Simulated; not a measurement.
# Geometry relaxation of HCl

HCl, computed with RKS PBE-D4/aug-cc-pVTZ.

Figures and captions count atoms from 1; the log counts them from 0 in places.

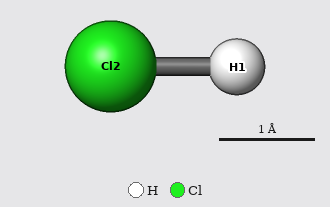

The structure as given in the input (ball-and-stick view, seen on its broad side; atoms are numbered from 1 in the order of the input).

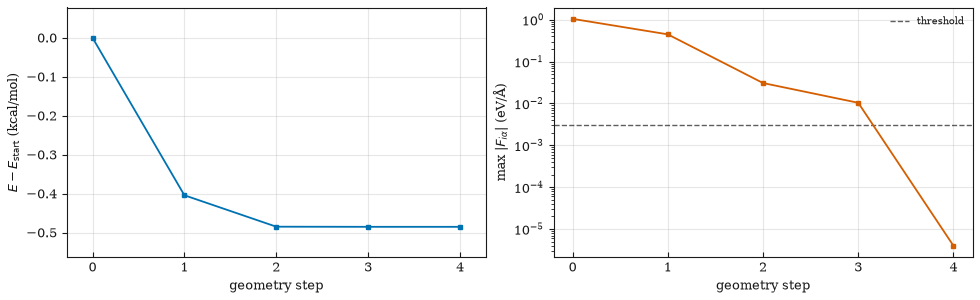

Progress of the relaxation, step by step (the first geometry is step 0 here and step 1 in the log).

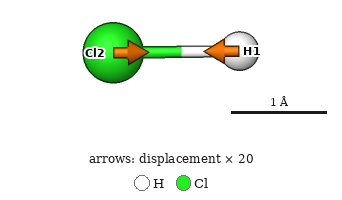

The starting structure with the displacements as orange arrows, magnified 20 times (ball-and-stick view, seen at a tilt). The two geometries are laid on each other by the best rigid fit. The largest moves after the best rigid fit, 0.019 Å, are those of H1 and Cl2. Largest moves by element: Cl 0.019 Å, H 0.019 Å. Among the contacts that change: H1–Cl2 1.330 → 1.291 Å. After 4 geometry steps the energy has fallen by 0.49 kcal/mol. Largest force component: 1 eV/Å at the start, under 0.0001 eV/Å at the end. (Atoms are counted from 1 in the order of the input.)

These pictures come from the run below.

The input
```yaml
crystal:
  periodic: [false, false, false]
  atoms:
    - { symbol: H, position_ang: [0.0, 0.0, 0.0] }
    - { symbol: Cl, position_ang: [1.33, 0.0, 0.0] }
basis:
  gaussian: { orbitals: aug-cc-pVTZ }
hamiltonian:
  xc: pbe
  dispersion: d4
output:
  forces: true
relax:
  f_tol: 0.003
  max_steps: 120
```

Run as:
```bash
dft run input.yaml --threads 1 --pin off --max-ram 2560MiB --backend cpu --events-out ev --progress --plain --runs-dir out
```

Log
```
The last accepted step is kept in [file] (removed where the run ends without a failure and the disk answers)
Engine: dft, aarch64-unknown-linux-gnu
Functional definition: PBE
  parameter kappa = 0.804
  parameter beta = 0.06672455060314922
  exchange = pbe_x(kappa = kappa, mu = beta*pi^2/3)
  correlation = pbe_c(beta = beta)
408 factors; their error is unknown
mean field evaluation 1: about -12534.1893 eV, gradient 1.1e1 eV
mean field evaluation 2: about -12534.1379 eV, gradient 1.3e1 eV
mean field evaluation 4: about -12534.5102 eV, gradient 6.6e-1 eV
mean field evaluation 8: about -12534.4973 eV, gradient 2.9e-3 eV
mean field -12534.49728115 eV, -460.6342788949 hartree, gradient 5.2e-5 eV, S^2 0.000000; 0 other end points of the search recorded, 0 dependent functions left out
the calculation of the forces begins
reference -12534.49732175 eV, -460.6342803867 hartree; 9, 9 occupied and 64, 64 virtual orbitals, 408 factors
relax step   1: F+E_penalty+E_count = -12534.50298929 eV  Δ(F+E_penalty+E_count) = +0.000e0 eV  max|allowed force component| = 1.050e0 eV/Å  Δτ_max = 0.0000 Å  (23 SCF iters, accepted)
these checks for a lower state are left out or cut short: starts, cluster_reference, orbital_swaps, neighbouring_geometries, increment
408 factors; their error is unknown
mean field evaluation 16: about -12534.5148 eV, gradient 9.3e-2 eV
mean field -12534.51483025 eV, -460.6349238125 hartree, gradient 1.3e-5 eV, S^2 0.000000; 0 other end points of the search recorded, 0 dependent functions left out
the calculation of the forces begins
reference -12534.51487076 eV, -460.6349253012 hartree; 9, 9 occupied and 64, 64 virtual orbitals, 408 factors
relax step   2: F+E_penalty+E_count = -12534.52051772 eV  Δ(F+E_penalty+E_count) = -1.753e-2 eV  max|allowed force component| = 4.476e-1 eV/Å  Δτ_max = 0.0116 Å  (27 SCF iters, accepted)
these checks for a lower state are left out or cut short: starts, cluster_reference, orbital_swaps, neighbouring_geometries, increment
408 factors; their error is unknown
mean field -12534.51834466 eV, -460.6350529645 hartree, gradient 1.3e-5 eV, S^2 0.000000; 0 other end points of the search recorded, 0 dependent functions left out
the calculation of the forces begins
reference -12534.51838511 eV, -460.6350544510 hartree; 9, 9 occupied and 64, 64 virtual orbitals, 408 factors
relax step   3: F+E_penalty+E_count = -12534.52401677 eV  Δ(F+E_penalty+E_count) = -3.499e-3 eV  max|allowed force component| = 3.076e-2 eV/Å  Δτ_max = 0.0083 Å  (27 SCF iters, accepted)
these checks for a lower state are left out or cut short: starts, cluster_reference, orbital_swaps, neighbouring_geometries, increment
408 factors; their error is unknown
mean field evaluation 32: about -12534.5184 eV, gradient 2.1e-5 eV
mean field -12534.51835720 eV, -460.6350534256 hartree, gradient 1.0e-5 eV, S^2 0.000000; 0 other end points of the search recorded, 0 dependent functions left out
the calculation of the forces begins
reference -12534.51839766 eV, -460.6350549124 hartree; 9, 9 occupied and 64, 64 virtual orbitals, 408 factors
relax step   4: F+E_penalty+E_count = -12534.52403061 eV  Δ(F+E_penalty+E_count) = -1.384e-5 eV  max|allowed force component| = 1.038e-2 eV/Å  Δτ_max = 0.0007 Å  (19 SCF iters, accepted)
these checks for a lower state are left out or cut short: starts, cluster_reference, orbital_swaps, neighbouring_geometries, increment
408 factors; their error is unknown
mean field -12534.51835932 eV, -460.6350535033 hartree, gradient 5.0e-6 eV, S^2 0.000000; 0 other end points of the search recorded, 0 dependent functions left out
the calculation of the forces begins
reference -12534.51839978 eV, -460.6350549900 hartree; 9, 9 occupied and 64, 64 virtual orbitals, 408 factors
relax step   5: F+E_penalty+E_count = -12534.52403240 eV  Δ(F+E_penalty+E_count) = -1.789e-6 eV  max|allowed force component| = 3.537e-6 eV/Å  Δτ_max = 0.0002 Å  (18 SCF iters, accepted)
408 factors; their error is unknown
mean field -12534.51835932 eV, -460.6350535033 hartree, gradient 3.4e-5 eV, S^2 0.000000; 1 other end points of the search recorded, 0 dependent functions left out
the calculation of the forces begins
reference -12534.51839978 eV, -460.6350549900 hartree; 9, 9 occupied and 64, 64 virtual orbitals, 408 factors
Total energy: -12534.52407285 eV, -460.6352634718 hartree
Atom 0 at     0.019346    -0.000000    -0.000000 Å, force     0.000004     0.000000    -0.000000 eV/Å
Atom 1 at     1.310654     0.000000     0.000000 Å, force    -0.000004    -0.000000    -0.000000 eV/Å
Dipole moment:    -0.230239     0.000000    -0.000000 e Å
```

Trajectory as extended XYZ (Å, eV, eV/Å), 5 frames, from step=1 to step=5
```
2
Properties=species:S:1:pos:R:3:forces:R:3 step=1 energy=-12534.50299
H     0.0000    0.0000    0.0000    1.0500   0.0000   0.0000
Cl    1.3300    0.0000    0.0000   -1.0500   0.0000   0.0000
2
Properties=species:S:1:pos:R:3:forces:R:3 step=2 energy=-12534.52052
H     0.0116    0.0000    0.0000    0.4476   0.0000   0.0000
Cl    1.3184    0.0000    0.0000   -0.4476   0.0000   0.0000
2
Properties=species:S:1:pos:R:3:forces:R:3 step=3 energy=-12534.52402
H     0.0199    0.0000    0.0000   -0.0308   0.0000   0.0000
Cl    1.3101    0.0000    0.0000    0.0308   0.0000   0.0000
2
Properties=species:S:1:pos:R:3:forces:R:3 step=4 energy=-12534.52403
H     0.0192    0.0000    0.0000    0.0104   0.0000   0.0000
Cl    1.3108    0.0000    0.0000   -0.0104   0.0000   0.0000
2
Properties=species:S:1:pos:R:3:forces:R:3 step=5 energy=-12534.52403
H     0.0193    0.0000    0.0000    0.0000   0.0000   0.0000
Cl    1.3107    0.0000    0.0000    0.0000   0.0000   0.0000
```

Key numbers

```tsv
quantity	value
outcome	converged
total energy	−12534.5241 eV
mean-field energy	−12534.5184 eV
largest force (length of the vector) at the end	under 0.001 eV/Å
hardware	1 thread of Arm Neoverse V1, 24 GiB of memory available, shared host
wall time	3.6 s
peak memory	0.096 GiB
```
